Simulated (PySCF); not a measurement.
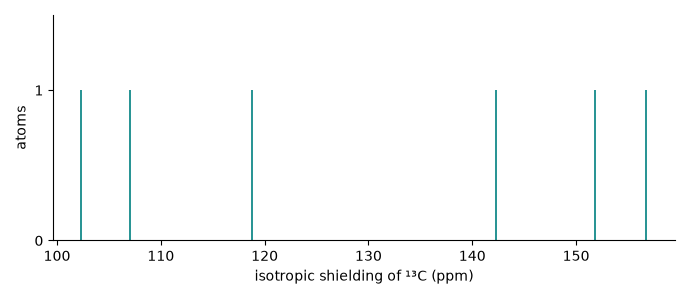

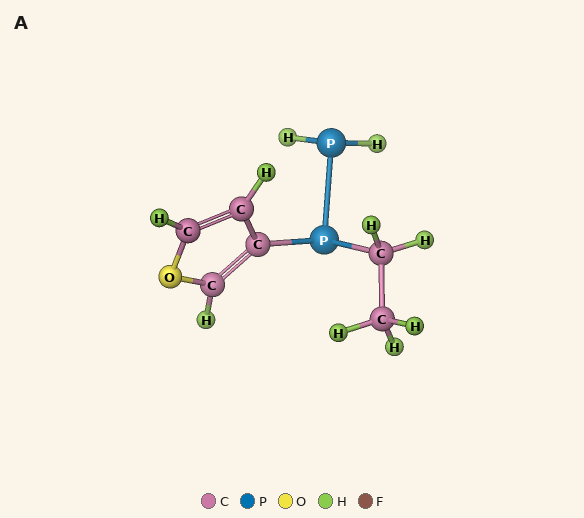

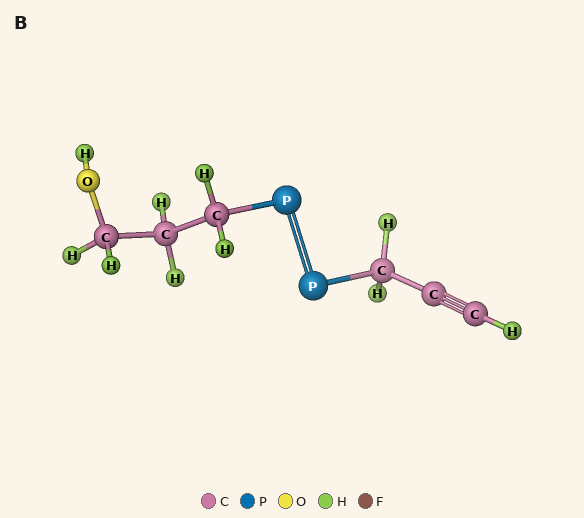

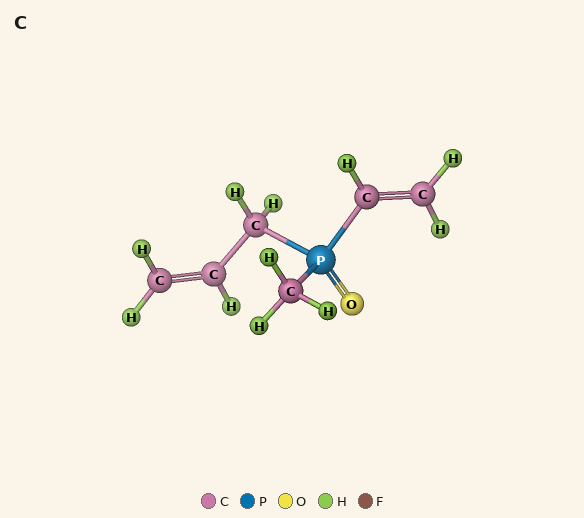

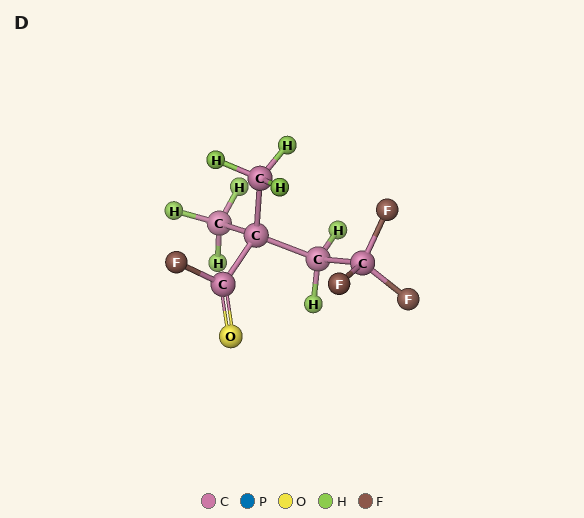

The sticks are computed shieldings of one of the molecules, for one fixed geometry (GFN2-xTB) with near-equal lines merged to their mean. Low shielding means a high chemical shift. Method: GIAO PBE0/pcSseg-1 NMR shielding, non-relativistic, gas phase (PySCF 2.14.0).

Which molecule gives this pattern?

Answer. B, `C#CC/P=P/CCCO`. Its 6 C atoms give lines at 102.3, 107.0, 118.8, 142.3, 151.8, 156.8 ppm.

The geometry is semi-empirical. Around P such bond lengths and angles can be off by a tenth of an ångström or more and by several degrees, and values that hang on the shape move with them.

Cost: 4 timed runs behind this (PBE0/pcSseg-1 NMR shielding; inputs of 19 atoms) took 1.8 to 2.4 min of wall time each, on one thread (processor not recorded).
